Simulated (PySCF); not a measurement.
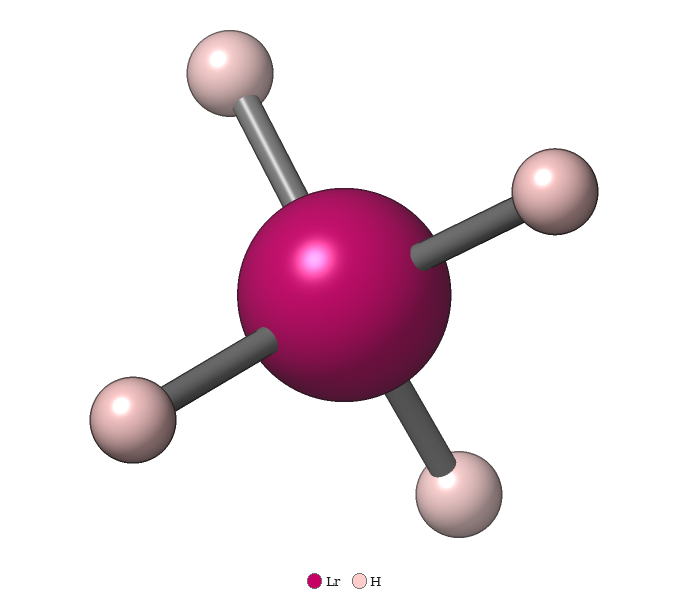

State: charge −1, singlet. Computed geometry: PBE0/RSC97/def2-TZVP with core potentials optimisation. Method: RKS-based PBE0, Lr Stuttgart RSC 1997 with ECP60, H def2-TZVP; scalar-relativistic core potentials; density fitting (PySCF 2.14.0).

What is the mean static polarisability?

65.0 bohr³.

Give the HOMO energy (Kohn–Sham orbital) at this level.

−2.06 eV.

The search tried a few shapes and spins; others may lie lower.

The PySCF run behind this (5 atoms in its input) took 32 s on 4 threads (processor not recorded).
